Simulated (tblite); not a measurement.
Run report: C₂H₁₀N₂Si₂, geometry relaxation (part 1 of 2)

C₂H₁₀N₂Si₂, computed with GFN2-xTB geometry optimisation, gas phase (tblite 0.8.0).

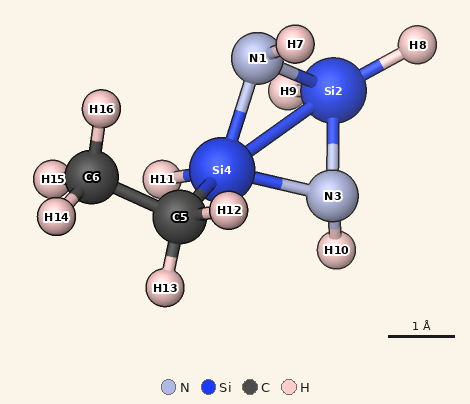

Figure 1. The structure as given in the input (ball-and-stick view, seen at a tilt; atoms are numbered from 1 in the order of the input).

## Key numbers

```tsv
quantity	value
outcome	converged
total energy	−509.9337 eV
hardware	1 CPU thread, shared host
wall time	3 s
peak memory	0.18 GiB
```

## Input file
```
{"job": {"kind": "relax", "xc": "GFN2-xTB", "basis": "xTB"}, "charge": 0, "multiplicity": 1}
N      0.897024     0.798903     1.126356
Si     2.496345     0.506462     0.350118
N      1.752449    -0.881000    -0.440590
Si     0.242880     0.074136    -0.373380
C     -1.340846    -0.829394    -0.191916
C     -2.468971     0.147063     0.057497
H      0.831261     0.149628     1.974948
H      3.598398     0.223032     1.257119
H      2.785570     1.602254    -0.642400
H      2.072278    -1.083603    -1.437418
H      0.236535     1.115784    -1.433413
H     -1.262489    -1.621004     0.589664
H     -1.599889    -1.295926    -1.167910
H     -3.473361    -0.345514    -0.093473
H     -2.359822     0.946353    -0.684708
H     -2.400426     0.526257     1.100701
```

The first line tells a small driver script what to run in tblite; the rest is the geometry in Å.

Launch command:
```bash
OMP_NUM_THREADS=1 python <driver script> task.json out
```

## The program's output
```
step      E/eV     max force
  0    -508.82993    2.687
  1    -509.07335    1.227
  2    -509.16399    0.949
  3    -509.25584    0.563
  4    -509.30465    0.481
  5    -509.35404    0.630
  6    -509.40442    0.621
  7    -509.44098    0.468
  8    -509.46831    0.362
  9    -509.49357    0.409
 10    -509.52352    0.437
 11    -509.55152    0.380
 12    -509.57251    0.363
 13    -509.58749    0.265
 14    -509.60229    0.297
 15    -509.61947    0.430
 16    -509.64005    0.438
 17    -509.64925    1.094
 18    -509.67459    0.349
 19    -509.68881    0.307
 20    -509.72009    0.658
 21    -509.73853    0.501
 22    -509.75955    0.455
 23    -509.78535    0.352
 24    -509.79337    0.271
 25    -509.80780    0.245
 26    -509.81905    0.244
 27    -509.82884    0.256
 28    -509.83874    0.289
 29    -509.84685    0.220
 30    -509.85351    0.222
 31    -509.85948    0.249
 32    -509.86619    0.234
 33    -509.87236    0.198
 34    -509.87704    0.146
 35    -509.88032    0.159
 36    -509.88576    0.206
 37    -509.89092    0.216
 38    -509.89478    0.135
 39    -509.89715    0.112
 40    -509.89944    0.110
 41    -509.90232    0.132
 42    -509.90550    0.142
 43    -509.90816    0.181
 44    -509.91014    0.143
 45    -509.91208    0.108
 46    -509.91494    0.123
 47    -509.91772    0.129
 48    -509.92018    0.119
 49    -509.92199    0.106
 50    -509.92346    0.104
 51    -509.92483    0.111
 52    -509.92624    0.111
 53    -509.92751    0.092
 54    -509.92867    0.070
 55    -509.92985    0.093
 56    -509.93084    0.083
 57    -509.93142    0.056
 58    -509.93176    0.071
 59    -509.93208    0.067
 60    -509.93253    0.056
 61    -509.93277    0.039
 62    -509.93298    0.032
 63    -509.93310    0.035
 64    -509.93321    0.028
 65    -509.93328    0.018
 66    -509.93332    0.013
 67    -509.93334    0.012
 68    -509.93336    0.011
 69    -509.93339    0.014
 70    -509.93341    0.010
 71    -509.93342    0.009
 72    -509.93344    0.012
 73    -509.93345    0.016
 74    -509.93347    0.016
 75    -509.93349    0.011
 76    -509.93351    0.009
 77    -509.93352    0.008
 78    -509.93353    0.010
 79    -509.93355    0.011
 80    -509.93356    0.009
 81    -509.93357    0.009
 82    -509.93358    0.008
 83    -509.93359    0.011
 84    -509.93361    0.013
 85    -509.93362    0.010
 86    -509.93363    0.012
 87    -509.93364    0.011
 88    -509.93365    0.009
 89    -509.93366    0.009
 90    -509.93367    0.006
```

## Trajectory as extended XYZ (Å, eV, eV/Å), 30 of the 31 frames kept, from step=0 to step=90
```
16
Properties=species:S:1:pos:R:3:forces:R:3 step=0 energy=-508.82993
N     0.8970    0.7989    1.1264    0.5800  -1.0990   0.5360
Si    2.4963    0.5065    0.3501    0.4440   0.4260   0.3370
N     1.7524   -0.8810   -0.4406    0.3620   0.5430  -2.6060
Si    0.2429    0.0741   -0.3734    0.6780   0.2690   0.5810
C    -1.3408   -0.8294   -0.1919   -0.9220  -1.3080  -0.4730
C    -2.4690    0.1471    0.0575   -0.7310  -0.1900   0.4920
H     0.8313    0.1496    1.9749   -0.1460   1.3520  -1.4940
H     3.5984    0.2230    1.2571   -0.1530  -0.0680  -0.1120
H     2.7856    1.6023   -0.6424   -0.0920  -0.4840   0.6650
H     2.0723   -1.0836   -1.4374   -0.3520  -0.1260   1.8700
H     0.2365    1.1158   -1.4334   -0.2030  -0.1940   0.2870
H    -1.2625   -1.6210    0.5897   -0.3060   0.5060  -0.6650
H    -1.5999   -1.2959   -1.1679    0.3870  -0.1670   0.6750
H    -3.4734   -0.3455   -0.0935    0.9650   0.5430   0.2750
H    -2.3598    0.9464   -0.6847   -0.3120  -0.0220   0.5210
H    -2.4004    0.5263    1.1007   -0.1980   0.0190  -0.8910
16
Properties=species:S:1:pos:R:3:forces:R:3 step=3 energy=-509.25584
N     0.9465    0.7682    1.1073    0.0450   0.4310  -0.2390
Si    2.5197    0.5153    0.3631    0.3370  -0.1720  -0.0300
N     1.7569   -0.8054   -0.5121    0.1870   0.2650  -0.1550
Si    0.2490    0.0692   -0.3466   -0.4080  -0.0250  -0.2600
C    -1.3677   -0.8554   -0.2078    0.2420   0.2340  -0.0220
C    -2.4806    0.1346    0.0643    0.2730   0.0160  -0.1450
H     0.8156    0.2066    1.9287   -0.1580   0.1790   0.3250
H     3.5964    0.2140    1.2563    0.2350  -0.2090   0.2060
H     2.7819    1.5769   -0.5965    0.1140   0.2000   0.1800
H     2.0793   -1.1142   -1.4045    0.2410  -0.4060  -0.3070
H     0.2188    1.1036   -1.4087   -0.2640  -0.0420   0.2600
H    -1.2874   -1.6090    0.5606   -0.2510  -0.2730   0.1210
H    -1.5829   -1.3266   -1.1520    0.0240  -0.3800  -0.2260
H    -3.4423   -0.3226   -0.0762   -0.4820  -0.1950   0.0570
H    -2.3836    0.9447   -0.6473   -0.1450   0.2300  -0.0090
H    -2.4126    0.5337    1.0627    0.0090   0.1480   0.2430
16
Properties=species:S:1:pos:R:3:forces:R:3 step=6 energy=-509.40442
N     0.9828    0.7889    1.0668   -0.2270  -0.1110   0.2030
Si    2.5722    0.4954    0.3687   -0.0930  -0.0480  -0.0400
N     1.7800   -0.7187   -0.5918    0.1530  -0.5030  -0.3310
Si    0.2330    0.0639   -0.3490    0.4520  -0.0250   0.0130
C    -1.3696   -0.8676   -0.2240   -0.2230  -0.3130   0.0340
C    -2.4783    0.1290    0.0566   -0.3750   0.0990   0.0810
H     0.7855    0.2880    1.9257    0.0530   0.4410  -0.0220
H     3.6299    0.1752    1.2865    0.1350  -0.2200   0.1250
H     2.8004    1.5940   -0.5393    0.2990   0.4040   0.0420
H     2.1167   -1.1895   -1.4183    0.0040   0.0140   0.1010
H     0.1648    1.0986   -1.3628   -0.2980   0.3700  -0.1900
H    -1.3401   -1.6304    0.5504   -0.0670  -0.0230   0.0620
H    -1.5656   -1.3937   -1.1614   -0.0180   0.1380   0.0880
H    -3.4657   -0.3249   -0.0531    0.0740  -0.0180   0.0240
H    -2.4212    0.9726   -0.6226   -0.0140  -0.0080  -0.1930
H    -2.4179    0.5526    1.0589    0.1430  -0.1990   0.0020
16
Properties=species:S:1:pos:R:3:forces:R:3 step=9 energy=-509.49357
N     0.9925    0.7966    1.0438    0.2140  -0.2550  -0.2220
Si    2.6001    0.4774    0.3655   -0.0250   0.1280  -0.0170
N     1.8114   -0.7048   -0.6573   -0.0510   0.0360   0.2970
Si    0.2513    0.0514   -0.3623   -0.1770  -0.0960  -0.1790
C    -1.3857   -0.8888   -0.2264    0.0400   0.2240   0.0820
C    -2.5010    0.1317    0.0535    0.1770  -0.1290  -0.0440
H     0.7689    0.3909    1.9381    0.0270   0.2700   0.0830
H     3.6613    0.1215    1.3151   -0.3000  -0.0850  -0.2660
H     2.8515    1.6483   -0.4864    0.2200  -0.0750   0.2830
H     2.1496   -1.2450   -1.4346    0.0200   0.0740  -0.0270
H     0.0901    1.1341   -1.3469   -0.1290   0.0050   0.0430
H    -1.3851   -1.6506    0.5541    0.0260   0.1100   0.0020
H    -1.5600   -1.4244   -1.1626   -0.1210   0.2110   0.0750
H    -3.4836   -0.3316   -0.0353    0.0390   0.0320  -0.0050
H    -2.4497    0.9851   -0.6274   -0.0080  -0.2880  -0.0210
H    -2.4047    0.5417    1.0602    0.0490  -0.1620  -0.0830
16
Properties=species:S:1:pos:R:3:forces:R:3 step=12 energy=-509.57251
N     1.0160    0.7574    1.0073   -0.1250   0.0350  -0.0310
Si    2.6133    0.4797    0.3570    0.0300  -0.1230  -0.0760
N     1.8292   -0.7102   -0.6726   -0.1300   0.1550   0.0180
Si    0.2553    0.0309   -0.3972   -0.1310   0.1230   0.0440
C    -1.3943   -0.8864   -0.2173    0.2290  -0.0420  -0.1100
C    -2.5053    0.1172    0.0499    0.0930  -0.0420   0.0330
H     0.7649    0.5270    1.9532   -0.0100   0.1960  -0.0670
H     3.6411    0.0600    1.2973   -0.0790  -0.1360  -0.0980
H     2.9354    1.6894   -0.4039    0.1230  -0.1000   0.0960
H     2.1741   -1.2657   -1.4421   -0.0270   0.2150   0.0550
H     0.0084    1.1686   -1.3345    0.0780  -0.3120   0.1670
H    -1.4119   -1.6472    0.5607    0.1450   0.0400   0.0320
H    -1.5779   -1.4073   -1.1512   -0.1080  -0.0470  -0.1500
H    -3.4892   -0.3354   -0.0232   -0.0790  -0.1360  -0.0020
H    -2.4695    0.9506   -0.6448    0.0450   0.0000  -0.0470
H    -2.3827    0.5050    1.0527   -0.0530   0.1750   0.1390
16
Properties=species:S:1:pos:R:3:forces:R:3 step=15 energy=-509.61947
N     1.0237    0.7369    0.9777   -0.1040   0.1860   0.3740
Si    2.6260    0.4644    0.3433   -0.1220   0.0160   0.0940
N     1.8243   -0.6789   -0.6957   -0.0120  -0.0870  -0.2210
Si    0.2420    0.0290   -0.4063    0.1090  -0.0750   0.2430
C    -1.3830   -0.8960   -0.2282   -0.3350  -0.1750  -0.0010
C    -2.4993    0.1009    0.0535   -0.1850   0.0720   0.0650
H     0.7564    0.6639    1.9458   -0.0090   0.1820  -0.2240
H     3.6199   -0.0108    1.2747    0.1100  -0.2300   0.0920
H     3.0145    1.7013   -0.3248    0.0970  -0.0180  -0.0630
H     2.1886   -1.2532   -1.4394   -0.0920   0.1800  -0.0600
H    -0.0416    1.1497   -1.3024    0.0560   0.0960  -0.2240
H    -1.4101   -1.6404    0.5641    0.2190  -0.0930  -0.0470
H    -1.6018   -1.4102   -1.1628    0.0300  -0.0580   0.0010
H    -3.4937   -0.3548   -0.0107    0.2300  -0.0610   0.0460
H    -2.4811    0.9254   -0.6554    0.0470   0.0070   0.0270
H    -2.3778    0.5061    1.0576   -0.0370   0.0570  -0.1020
16
Properties=species:S:1:pos:R:3:forces:R:3 step=18 energy=-509.67459
N     1.0270    0.7445    0.9710    0.2090  -0.0670  -0.1600
Si    2.6328    0.4450    0.3425    0.0330   0.1590   0.3100
N     1.8128   -0.6291   -0.7465    0.0930   0.0870   0.1710
Si    0.2260    0.0199   -0.3864   -0.1120   0.0410  -0.0890
C    -1.4012   -0.9236   -0.2431    0.0420   0.1700   0.2030
C    -2.5056    0.0871    0.0628    0.0470  -0.0500  -0.0940
H     0.7383    0.8640    1.9170   -0.0970   0.1560   0.1710
H     3.6071   -0.1365    1.2576   -0.0860  -0.1270  -0.0440
H     3.1273    1.7063   -0.2275   -0.0280  -0.1920  -0.0420
H     2.1986   -1.2193   -1.4568   -0.1420   0.0300  -0.2520
H    -0.0962    1.1291   -1.2845    0.0710   0.1570  -0.2600
H    -1.3803   -1.6506    0.5619   -0.0030  -0.2380  -0.0800
H    -1.6285   -1.4321   -1.1823    0.0580  -0.0030   0.1970
H    -3.4798   -0.3927    0.0135   -0.0850  -0.0060   0.0650
H    -2.4921    0.8984   -0.6624   -0.0280  -0.0260   0.0240
H    -2.3793    0.5229    1.0544    0.0280  -0.0920  -0.1200
16
Properties=species:S:1:pos:R:3:forces:R:3 step=21 energy=-509.73853
N     1.0338    0.7339    0.9866   -0.2160  -0.1060  -0.1050
Si    2.6301    0.4561    0.3831    0.1090  -0.3130  -0.1050
N     1.8066   -0.6005   -0.7394   -0.0120   0.0110  -0.0480
Si    0.2115    0.0284   -0.3869    0.2540   0.3890  -0.1880
C    -1.4065   -0.9271   -0.2230    0.4240  -0.1750  -0.0950
C    -2.5096    0.0676    0.0631   -0.0470  -0.0820   0.0910
H     0.7261    1.0416    1.8863   -0.0970   0.1450   0.0110
H     3.5695   -0.2583    1.2251    0.0380  -0.1110   0.1350
H     3.2189    1.6737   -0.1647   -0.0290   0.0170  -0.0780
H     2.1696   -1.1537   -1.5022   -0.1770   0.2630   0.1220
H    -0.1154    1.1351   -1.3240    0.1070  -0.0950   0.0320
H    -1.3381   -1.6881    0.5508   -0.1750  -0.0240   0.0170
H    -1.6470   -1.4271   -1.1618    0.1670  -0.0750   0.0570
H    -3.4736   -0.4262    0.0378   -0.2300   0.0100   0.0180
H    -2.4950    0.8604   -0.6763   -0.1080   0.0460  -0.0670
H    -2.3740    0.5175    1.0365   -0.0070   0.1000   0.2030
16
Properties=species:S:1:pos:R:3:forces:R:3 step=24 energy=-509.79337
N     1.0221    0.7379    1.0042    0.1960  -0.1210  -0.1350
Si    2.6364    0.4314    0.4156   -0.0800  -0.1230  -0.0590
N     1.7956   -0.5607   -0.7384   -0.0790  -0.0300  -0.0070
Si    0.2127    0.0743   -0.3924   -0.0450  -0.0170   0.0530
C    -1.3753   -0.9411   -0.2148   -0.1410   0.1140   0.0090
C    -2.5113    0.0439    0.0731    0.0520  -0.0250   0.0570
H     0.7060    1.1854    1.8424   -0.0710   0.0950  -0.0450
H     3.5439   -0.3712    1.2162   -0.0110  -0.0240   0.1600
H     3.2800    1.6310   -0.1272   -0.0710  -0.0420   0.0340
H     2.1241   -1.0668   -1.5376    0.0490   0.0500  -0.0570
H    -0.1064    1.1266   -1.3609   -0.0140   0.1800  -0.1140
H    -1.3123   -1.7252    0.5401   -0.0630   0.1870   0.0800
H    -1.6367   -1.4436   -1.1454    0.2580  -0.0120  -0.0840
H    -3.4849   -0.4540    0.0619    0.1470   0.0860   0.0200
H    -2.5089    0.8337   -0.6835   -0.1150  -0.2020   0.0950
H    -2.3778    0.5318    1.0378   -0.0120  -0.1140  -0.0060
16
Properties=species:S:1:pos:R:3:forces:R:3 step=27 energy=-509.82884
N     1.0338    0.7296    1.0059   -0.1370   0.0260   0.0730
Si    2.6446    0.3946    0.4253    0.0190   0.0420   0.0370
N     1.7845   -0.5449   -0.7491   -0.0440  -0.1070  -0.0490
Si    0.2102    0.1058   -0.3988   -0.1080   0.0240  -0.0100
C    -1.3660   -0.9349   -0.2101    0.0300  -0.0120  -0.0110
C    -2.5083    0.0267    0.0852   -0.0800   0.0520  -0.0520
H     0.6921    1.2577    1.7923    0.1290  -0.0320  -0.1610
H     3.5293   -0.4254    1.2436   -0.0890   0.0340   0.0640
H     3.2907    1.6027   -0.1018   -0.0260  -0.0950   0.0550
H     2.1091   -1.0244   -1.5630    0.0760  -0.0460  -0.1370
H    -0.1068    1.1545   -1.3923    0.0080   0.0060   0.0740
H    -1.3254   -1.7146    0.5484    0.1350   0.1260   0.1200
H    -1.5798   -1.4569   -1.1443    0.0680   0.1040  -0.0420
H    -3.4812   -0.4542    0.0807   -0.0620  -0.2370   0.0750
H    -2.5419    0.7981   -0.6746    0.0120   0.1580  -0.1150
H    -2.3782    0.5191    1.0438    0.0680  -0.0440   0.0790
16
Properties=species:S:1:pos:R:3:forces:R:3 step=30 energy=-509.85351
N     1.0221    0.7201    1.0085    0.0340  -0.0160  -0.0590
Si    2.6337    0.3691    0.4307   -0.1120  -0.1040  -0.0220
N     1.7614   -0.5681   -0.7473    0.0850   0.0290  -0.0540
Si    0.1965    0.1301   -0.4041    0.1780   0.0250  -0.1290
C    -1.3580   -0.9247   -0.2061    0.0650   0.0850   0.0020
C    -2.5152    0.0194    0.0897   -0.0310  -0.0440  -0.0430
H     0.7013    1.3151    1.7475    0.0300   0.0690   0.0510
H     3.4928   -0.4657    1.2642   -0.1120   0.0540   0.0330
H     3.3070    1.5681   -0.0761   -0.0170  -0.0610   0.0230
H     2.1029   -0.9741   -1.5991   -0.0460  -0.0040   0.0190
H    -0.1014    1.1757   -1.4117    0.0030  -0.0330   0.1290
H    -1.2963   -1.6795    0.5760    0.1010   0.0100  -0.0630
H    -1.5370   -1.4370   -1.1527   -0.0660  -0.0450   0.1090
H    -3.4760   -0.4922    0.1013    0.0070  -0.0990   0.0480
H    -2.5579    0.7782   -0.6878   -0.0740   0.1180   0.1150
H    -2.3689    0.4989    1.0582   -0.0450   0.0160  -0.1590
16
Properties=species:S:1:pos:R:3:forces:R:3 step=33 energy=-509.87236
N     1.0161    0.7246    1.0088    0.0180  -0.0140  -0.0410
Si    2.6203    0.3380    0.4405    0.0260   0.0290  -0.0050
N     1.7559   -0.5633   -0.7651    0.0340  -0.0030  -0.0060
Si    0.2033    0.1511   -0.4172   -0.0050  -0.0820   0.0310
C    -1.3429   -0.9104   -0.2050    0.0070   0.0240  -0.0350
C    -2.5250    0.0068    0.0862    0.0660  -0.0240   0.0230
H     0.7117    1.3772    1.7062    0.0340   0.0070   0.0350
H     3.4514   -0.5021    1.2868   -0.0670  -0.0320   0.0820
H     3.3204    1.5251   -0.0460    0.0320   0.0060  -0.0150
H     2.0918   -0.9396   -1.6306    0.0070  -0.0530  -0.0120
H    -0.0979    1.1856   -1.4098   -0.0380   0.1700  -0.0640
H    -1.2589   -1.6583    0.5831    0.0610   0.0440  -0.0690
H    -1.5122   -1.4395   -1.1432   -0.0820  -0.0550   0.0660
H    -3.4709   -0.5379    0.1278    0.1160   0.0530  -0.0740
H    -2.5850    0.7827   -0.6779   -0.1440  -0.1060   0.0840
H    -2.3712    0.4936    1.0465   -0.0660   0.0380   0.0000
16
Properties=species:S:1:pos:R:3:forces:R:3 step=36 energy=-509.88576
N     1.0152    0.7269    1.0028    0.0050   0.0370  -0.0020
Si    2.6166    0.3133    0.4445    0.0590   0.0540   0.0370
N     1.7588   -0.5601   -0.7866   -0.0370   0.0270   0.0240
Si    0.2099    0.1634   -0.4330   -0.0410   0.1810  -0.0900
C    -1.3297   -0.8955   -0.2104    0.0140  -0.0460  -0.0110
C    -2.5252   -0.0059    0.0885   -0.0070   0.0540   0.0630
H     0.7303    1.4259    1.6674    0.0460  -0.1200  -0.0580
H     3.4057   -0.5349    1.3243   -0.0650  -0.0350   0.0340
H     3.3376    1.4957   -0.0168    0.0720   0.0120  -0.0400
H     2.0912   -0.9304   -1.6571    0.0110  -0.0360   0.0460
H    -0.1089    1.2238   -1.4089    0.0340   0.0140   0.0360
H    -1.2264   -1.6289    0.5846    0.0710  -0.0390   0.0500
H    -1.4996   -1.4513   -1.1289   -0.1000  -0.0460  -0.0740
H    -3.4528   -0.5702    0.1403   -0.0330  -0.0760  -0.0340
H    -2.6357    0.7717   -0.6611   -0.0230  -0.0260  -0.1210
H    -2.3798    0.4900    1.0416   -0.0060   0.0450   0.1400
16
Properties=species:S:1:pos:R:3:forces:R:3 step=39 energy=-509.89715
N     1.0125    0.7295    0.9955    0.0620   0.0270  -0.0770
Si    2.6141    0.3028    0.4507    0.0120  -0.0390  -0.0240
N     1.7530   -0.5597   -0.7917   -0.0250   0.0990  -0.0270
Si    0.2101    0.1905   -0.4536    0.0010   0.0220  -0.0200
C    -1.3168   -0.8868   -0.2163   -0.0430   0.0310   0.0210
C    -2.5244   -0.0122    0.0990   -0.0670  -0.0290  -0.0090
H     0.7528    1.4545    1.6374   -0.0510  -0.0250   0.0440
H     3.3505   -0.5696    1.3533   -0.0320  -0.0080   0.0080
H     3.3685    1.4699   -0.0018    0.0520  -0.0270  -0.0220
H     2.0864   -0.9152   -1.6697    0.0080  -0.0250   0.0990
H    -0.1087    1.2593   -1.4105    0.0280   0.0650  -0.0260
H    -1.1751   -1.6070    0.5880    0.0020  -0.0040  -0.0050
H    -1.5146   -1.4597   -1.1224    0.0070   0.0300   0.0100
H    -3.4339   -0.6077    0.1426   -0.0430  -0.0420   0.0950
H    -2.6765    0.7503   -0.6625    0.0950  -0.0230  -0.0300
H    -2.3911    0.4945    1.0531   -0.0060  -0.0510  -0.0350
```

Hardware used: one thread of Arm Neoverse V1. The machine was shared with other jobs.
